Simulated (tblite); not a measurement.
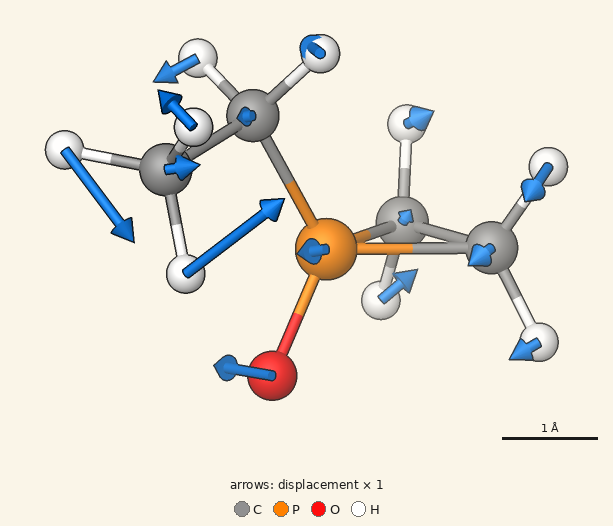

This is a relaxation of C$_{4}$H$_{9}$OP. The starting structure is drawn; blue arrows show the displacements, at their true length. The two geometries are superimposed by the best rigid fit.

The picture is a ball-and-stick view, seen from a free direction.

Computed with tblite, GFN2-xTB geometry optimisation, gas phase. 

### Which element moves most?

Hydrogen: up to 1.44 Å, against 0.98 Å for oxygen.

### What happened in the run?

The atom that moves furthest after the best rigid fit is an H atom (1.44 Å). By element the largest moves are H 1.44 Å, O 0.98 Å, P 0.44 Å, C 0.40 Å. Near-neighbour distances that change, for instance: C–C 1.520 → 1.564 Å, C–P 1.795 → 1.835 Å, C–H 1.122 → 1.089 Å, C–P 1.838 → 1.808 Å. Among the angles between lasting bonds that change: C–P–C 121.6° → 112.4°, O–P–C 115.6° → 122.7°, C–C–H 105.4° → 112.1°. Groups turn about C–C by about 55°, C–P by about 50°. The energy falls by 0.510 eV in 131 geometry steps.

Time and hardware: the GFN2-xTB geometry optimisation behind this (15 atoms in its input) took 0.53 s on one thread of Arm Neoverse V2, with a peak memory of 0.18 GiB. The host was shared, so the time is rough.
